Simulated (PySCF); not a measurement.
```xyz
19

C     0.8722   -0.8111   -1.4646
N     0.5544   -0.3992   -0.1117
Si    1.7492    0.2023    0.9723
C     3.3031    0.4171   -0.0434
N     4.2682    0.5570   -0.6443
Si   -1.1450   -0.5197    0.2928
N    -1.1961   -0.1888    1.9855
Si   -2.3949    1.0771   -0.8011
H     0.2729   -0.2491   -2.1868
H     0.6549   -1.8731   -1.6056
H     1.9234   -0.6438   -1.6883
H     1.4025    1.5211    1.5030
H     2.1030   -0.7612    2.0276
H    -1.4850   -1.9271   -0.0304
H    -0.6392   -0.7507    2.6090
H    -2.0942   -0.0147    2.4038
H    -2.9066    2.1302    0.0835
H    -1.6729    1.7637   -1.8782
H    -3.5797    0.4792   -1.4306
```

Geometry: GFN2-xTB.

Theory: PBE0/pcSseg-1, SCF density, gas phase, non-relativistic in PySCF 2.14.0.

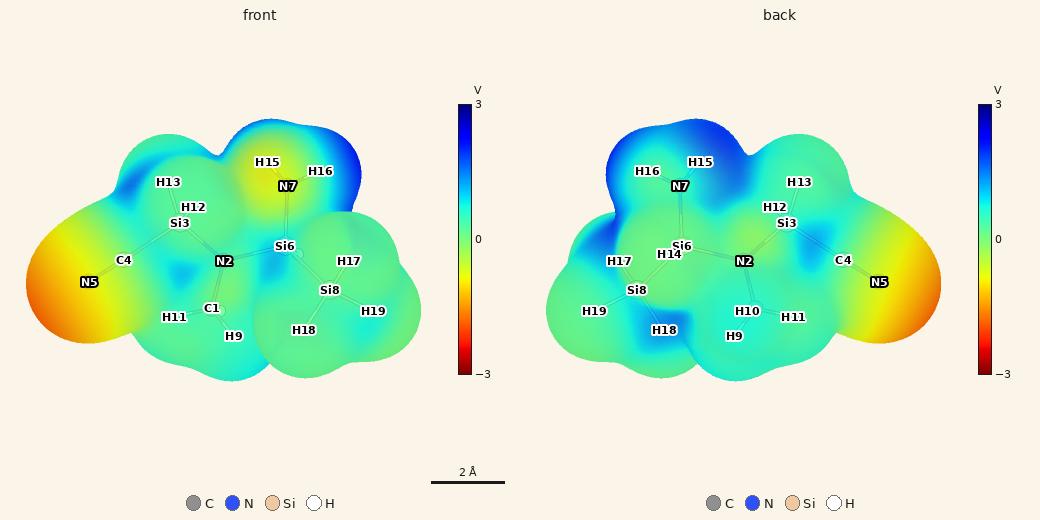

C2H11N3Si3. The molecular electrostatic potential painted on the density surface at 0.002 e/bohr³, seen from the front and from behind; the colour scale runs from red (negative) to blue (positive).

### Describe the electrostatic potential map.

The most negative region (about −1.8 V) lies over N5, the most positive (about +2.0 V) over H15 and H16. N5 is a likely acceptor of a hydrogen bond.

Timing: the PBE0/pcSseg-1 NMR shielding run behind this (19 atoms in its input) took 90 s of wall time on one thread of Arm Neoverse N1, with a peak memory of 1 GiB. The host was shared with other jobs, which can slow a run.
